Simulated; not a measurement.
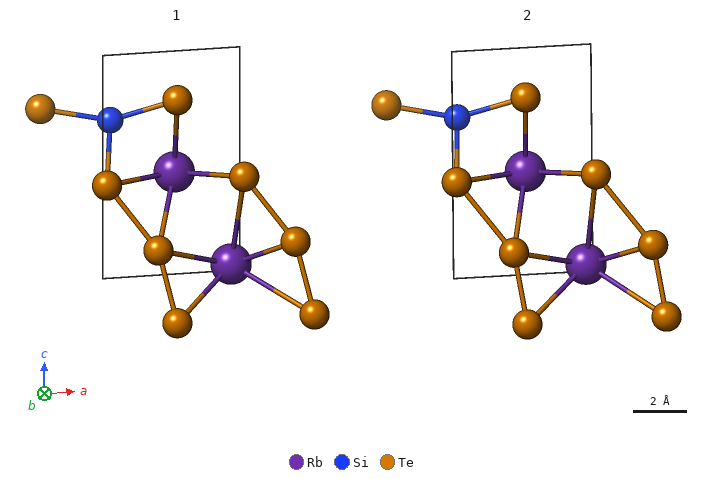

Two geometries of a crystal of Rb₂SiTe₃ (built on the Y2Cu3Si-25 type type), drawn at one scale. One is the start of a relaxation, the other its converged end. The picture is a ball-and-stick view of the cell of the calculation, seen along the b axis.

Method: DFT, r2SCAN+rVV10, plane waves, PAW. (plane-wave cutoff 500 eV; k-point mesh 4 × 6 × 4; occupations fermi dirac; smearing width 0.03 eV; no spin polarisation; cell and atoms relaxed; force threshold 0.01 eV/Å; at most 120 steps)

Question: Which geometry has the lower energy?

Answer: Structure 2 is the relaxed one. The atom that moves furthest relative to the cell is a Te atom (0.17 Å along [3 0 −1]). Largest moves by element: Te 0.17 Å, Si 0.11 Å, Rb 0.09 Å. The volume changes by +1.9 %, with a 5.259 → 5.335 Å (+1.4 %), b 5.027 → 4.959 Å (−1.4 %), c 8.537 → 8.686 Å (+1.7 %), β 86.3° → 87.3°. Near-neighbour distances that change, for instance: Te–Te 3.169 → 3.475 Å, Rb–Te 3.959 → 4.062 Å, Te–Te 2.875 → 2.793 Å, Rb–Te 4.500 → 4.438 Å. Among the angles between lasting bonds that change: Te–Si–Te 96.4° → 99.6°, Te–Si–Te 109.3° → 106.5°. The space group stays Pm (No. 6). After 8 accepted moves (9 points after the start) the energy has fallen by 26.3 meV per cell of the calculation. The largest force component goes from 0.12 to 0.0072 eV/Å. The pressure goes from 0.38 to −0.01 GPa. The SCF was repeated once at an unchanged geometry on a basis and grid sized afresh for the cell, which shifted the energy by 0.5 meV per cell of the calculation at most. Cost: 6 min on 2 threads of AMD EPYC 7R13 Processor (Zen 3), on a shared host, peak memory 1.4 GiB.
